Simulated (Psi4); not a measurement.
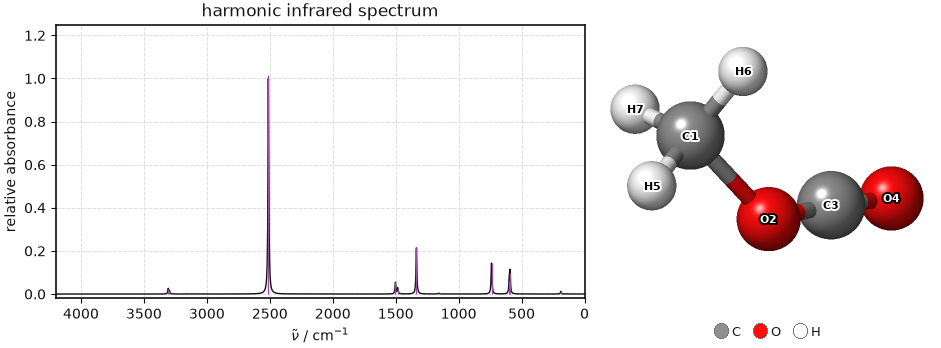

Infrared spectrum of C₂H₃O₂⁺, SMILES COC#[O+]. Unscaled harmonic wavenumbers and double-harmonic intensities, M06-2X/6-31G(d) in Psi4 1.11, at a geometry relaxed at this level, isolated molecule. Modes within 2 cm⁻¹ of each other count as one line, with their intensities summed. Lorentzian lines of 8 cm⁻¹ full width. Close modes add up in the curve.

> Which lines are the most intense?

2511.1 cm⁻¹ (742.2 km/mol), 1335.5 cm⁻¹ (158.0 km/mol) and 739.1 cm⁻¹ (104.7 km/mol).

> Which is the highest mode?

3306.8 cm⁻¹ (17.9 km/mol).

> List the modes.

| cm⁻¹ | km/mol |
| --- | --- |
| 137.2 | 1.0 |
| 188.0 | 9.4 |
| 592.1 | 69.6 |
| 597.7 | 41.6 |
| 739.1 | 104.7 |
| 1151.4 | 1.9 |
| 1162.6 | 2.3 |
| 1335.5 | 158.0 |
| 1483.7 | 20.0 |
| 1502.1 (×2) | 40.4 |
| 2511.1 | 742.2 |
| 3154.6 | 0.5 |
| 3297.3 | 10.0 |
| 3306.8 | 17.9 |

Caveats: double-zeta basis.

The Psi4 run behind this (7 atoms in its input) took 3.4 min (wall time) on one thread of Intel Xeon Platinum 8581C (Emerald Rapids). The host was shared, so the time is rough.
